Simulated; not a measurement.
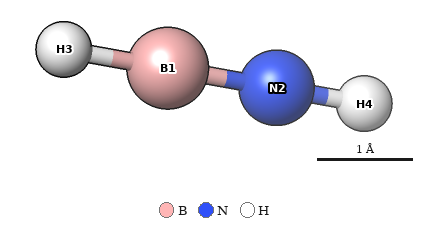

**Figure 1.** The input geometry (ball-and-stick view, seen at a tilt; atoms are numbered from 1 in the order of the input).

**Run report: BNH₂, single-point calculation**

System: BNH₂.
Method: PBE0/def2-TZVPP, RKS, dispersion D4.

The geometry was optimised with PBE0/def2-SVP.

### Input file
```yaml
crystal:
  periodic: [false, false, false]
  atoms:
    - {symbol: B, position_ang: [-0.274540, -0.094882, -0.452768]}
    - {symbol: N, position_ang: [0.570133, 0.669134, 0.037150]}
    - {symbol: H, position_ang: [-1.080758, -0.824120, -0.920401]}
    - {symbol: H, position_ang: [1.249866, 1.283568, 0.432018]}
basis:
  gaussian: {orbitals: def2-TZVPP}
hamiltonian: {xc: {name: PBE0}, dispersion: d4}
```

Machine: 1 thread of AMD EPYC (Zen 5), 176 GiB of memory available, shared host.

Run as:
```bash
dft run run.yaml --threads 1 --pin off --max-ram 3480MiB --events-out events.jsonl --progress --plain --runs-dir runs
```

### Output
```
Functional definition: PBE0
  name "PBE0"
  parameter a = 0.25
  parameter kappa = 0.804
  parameter beta = 0.06672455060314922
  exchange = (1 - a)*pbe_x(kappa = kappa, mu = beta*pi^2/3) + a*exact_x
  correlation = pbe_c(beta = beta)
442 factors; their error is unknown
mean field evaluation 1: about -2189.7658 eV, gradient 6.0e1 eV
mean field evaluation 2: about -2169.1085 eV, gradient 1.0e2 eV
mean field evaluation 4: about -2196.6781 eV, gradient 4.6e0 eV
mean field evaluation 8: about -2196.7342 eV, gradient 1.9e-2 eV
mean field -2196.73420654 eV, -80.7284930904 hartree, gradient 2.4e-5 eV, S^2 0.000000; 0 other end points of the search recorded, 0 dependent functions left out
reference -2196.73423193 eV, -80.7284940235 hartree; 7, 7 occupied and 83, 83 virtual orbitals, 442 factors
Total energy: -2196.75886788 eV, -80.7293993781 hartree
```

### Key numbers

| quantity | value |
| --- | --- |
| outcome | converged |
| total energy | −80.729399 hartree |
| SCF energy | −80.728494 hartree |
| dispersion energy | −0.000905 hartree |
| basis functions | 90 |
| SCF solution under orbital rotations | stable |
| peak memory | 0.11 GiB |

Run time: the run behind this (4 atoms in its input) took 0.36 s on one thread of AMD EPYC 9R45 (Zen 5). The machine was shared with other jobs. The program was a development build.
